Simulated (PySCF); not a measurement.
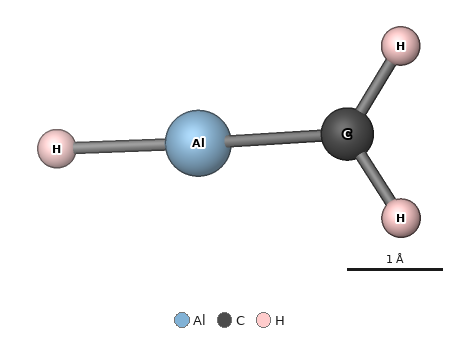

Fig. 1: The input geometry (ball-and-stick view, seen at an oblique angle). Sticks mark near contacts. Bond lengths as drawn: Al–C 1.78 Å, Al–H 1.57 Å and C–H 1.09 Å.

# Frequency calculation, with input and output: CH₃Al

CH₃Al, computed with RKS PBE0-D4/def2-TZVP, density fitting (PySCF 2.14.0).

The geometry comes from this level: PBE0-D4/def2-TZVP.

### Input
```python
import json, numpy as np
from pyscf import gto, scf, dft, mp, cc
EV, BOHR = 27.211386245988, 0.529177210903
mol = gto.M(atom="""
Al -1.196375 -0.072809 -1.160096
C -1.076989 -1.412581 0.009131
H -1.315731 1.260911 -1.985061
H -0.121202 -1.832893 0.308516
H -1.936977 -2.011186 0.294664
""", basis="def2-tzvp", charge=0, spin=0, max_memory=7225, verbose=0)
def mean_field(mol, dm=None):
    mf = dft.RKS(mol, xc="pbe0").density_fit()
    mf.conv_tol = 1e-9; mf.grids.level = 4
    mf.kernel(dm0=dm)
    if not mf.converged: mf = mf.newton().run(mf.mo_coeff, mf.mo_occ)
    assert mf.converged
    return mf
def d4(mol):
    from pyscf.dispersion.dftd4 import DFTD4Dispersion
    real = gto.M(atom=[(mol.atom_pure_symbol(i), mol.atom_coord(i)) for i in range(5)], unit='B', charge=mol.charge, spin=None, basis='def2-svp', verbose=0)
    r = DFTD4Dispersion(real, xc="pbe0", atm=True).get_dispersion(grad=True); return r["energy"], r["gradient"]
def energy_and_gradient(mol, dm=None):
    mf = mean_field(mol, dm); e, g = d4(mol)
    return mf, (mf.e_tot + e) * EV, (mf.nuc_grad_method().kernel()[:5] + g) * EV / BOHR
out = {}
from pyscf.hessian import thermo
mf = mean_field(mol); n = mol.natm; h = mf.Hessian().kernel(); x0 = mol.atom_coords()
for i in range(n):
    for a in range(3):
        g = []
        for s in (1, -1):
            x = x0.copy(); x[i, a] += s * 0.005; g.append(d4(mol.set_geom_(x, unit='B', inplace=False))[1])
        h[i, :, a, :] += (g[0] - g[1]) / 0.01
w = thermo.harmonic_analysis(mol, h, imaginary_freq=False)['freq_wavenumber']; r = w[w > 0] * 1.239842e-4; T = [298.15, 498.15, 698.15, 898.15]
print("Vibrations: " + " ".join(f"{a:.2f}" for a in w) + f" cm⁻¹, zero-point energy {r.sum() / 2:.6f} eV")
A = [r.sum() / 2 + 8.617333e-5 * t * np.log(1 - np.exp(-r / 8.617333e-5 / t)).sum() for t in T]
out.update(energy=(mf.e_tot + d4(mol)[0]) * EV, converged=True, hessian=(h.transpose(0, 2, 1, 3).reshape(3 * n, -1) * EV / BOHR**2).round(5).tolist(), temperatures=T, free_energy=A)
out['s2'] = mf.spin_square()[0]; out['nelec'] = mol.nelec
print(f"Total energy {out['energy']:.6f} eV, <S^2> {out['s2']:.4f}")
json.dump(out, open("out.json", "w"), default=float)
```

Machine: 4 threads of Intel Xeon, 81 GiB of memory available, shared host.

Command:
```bash
OMP_NUM_THREADS=4 python run.py
```

### Log
```
Vibrations: 110.60 349.34 596.77 610.49 884.25 1315.23 1980.91 3140.78 3230.60 cm⁻¹, zero-point energy 0.757480 eV
Total energy -7676.190250 eV, <S^2> 0.0000
```

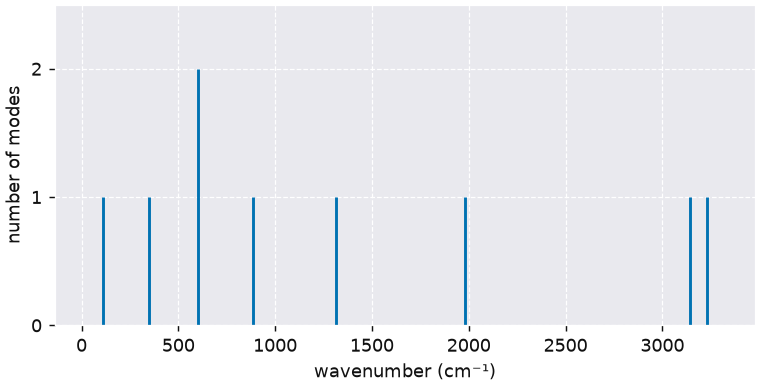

Fig. 2: Harmonic vibrational wavenumbers from the force constants; neighbouring modes closer than 14 cm⁻¹ are counted in one stick. 9 modes from 111 to 3231 cm⁻¹, none imaginary.

### Results in brief

```csv
quantity,value
outcome,converged
total energy,−7676.1903 eV
wall time,17 s (CPU time 57 s)
peak memory,1.2 GiB
```
